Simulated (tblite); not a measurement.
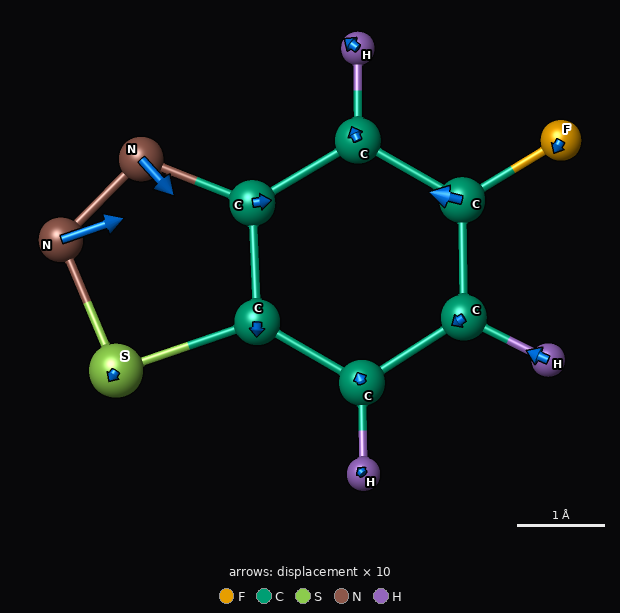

This is a relaxation of C6H3FN2S. The starting structure is drawn; blue arrows show the displacements, 10 times their true length. The two geometries are superimposed by the best rigid fit.

Style: ball-and-stick. Shown at a tilt.

Theory: GFN2-xTB geometry optimisation, gas phase in tblite. 

> Atoms of which element are displaced furthest, and by how much?

Nitrogen: up to 0.079 Å, against 0.042 Å for carbon.

> What happened in the run?

The atom that moves furthest after the best rigid fit is an N atom (0.079 Å). Largest moves by element: N 0.079 Å, C 0.042 Å, H 0.030 Å, F 0.018 Å, S 0.016 Å. Near-neighbour distances that change, for instance: N–N 1.317 → 1.242 Å, C–N 1.388 → 1.355 Å, C–C 1.396 → 1.373 Å, C–H 1.098 → 1.078 Å. Bond angles that change, for instance: C–S–N 93.8° → 90.8°, N–N–C 112.2° → 114.9°, C–C–N 114.8° → 112.2°. The energy falls by 5.89 kcal/mol in 15 geometry steps.
